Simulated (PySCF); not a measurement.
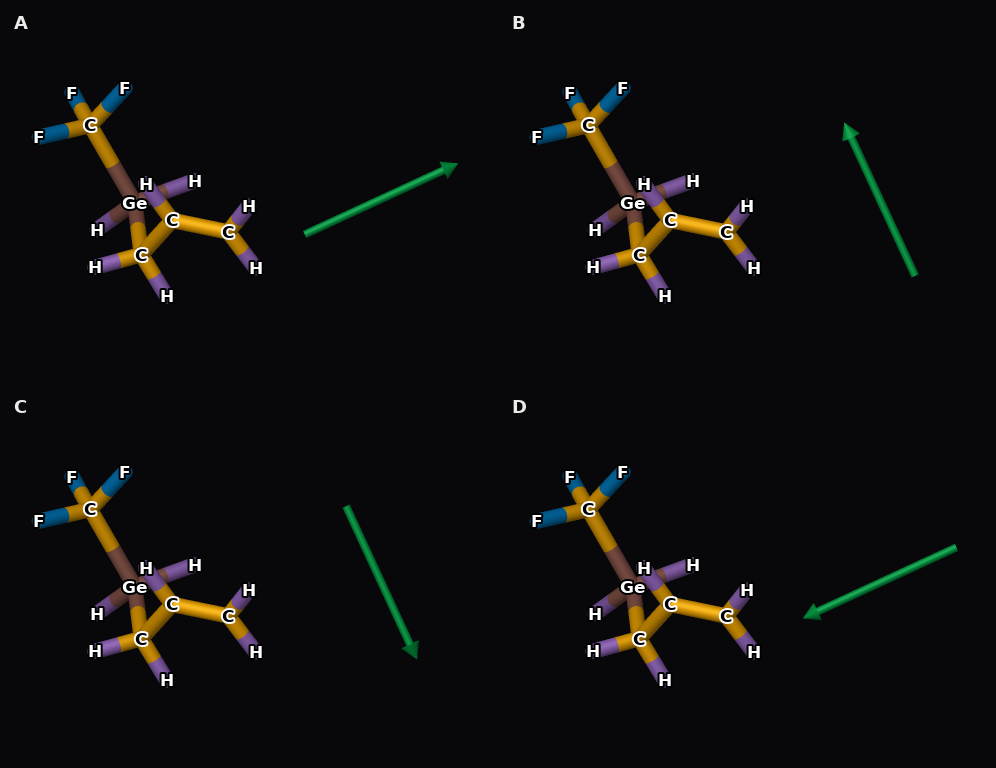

The same molecule four times, each with an arrow. The computed structure is the end point of a GFN2-xTB optimisation. No frequency run is at hand to confirm it as a minimum. Properties computed with PBE0/pcSseg-1, gas phase (PySCF 2.14.0).

Question: Which arrow points along the dipole moment, from the negative to the positive end?

Answer: C. The dipole moment is 2.64 D.

The geometry is semi-empirical. Around Ge such bond lengths and angles can be off by a tenth of an ångström or more and by several degrees, and values that hang on the shape move with them.

The PBE0/pcSseg-1 NMR shielding run behind this (15 atoms in its input) needed 30 s of wall time on one thread (processor not recorded).
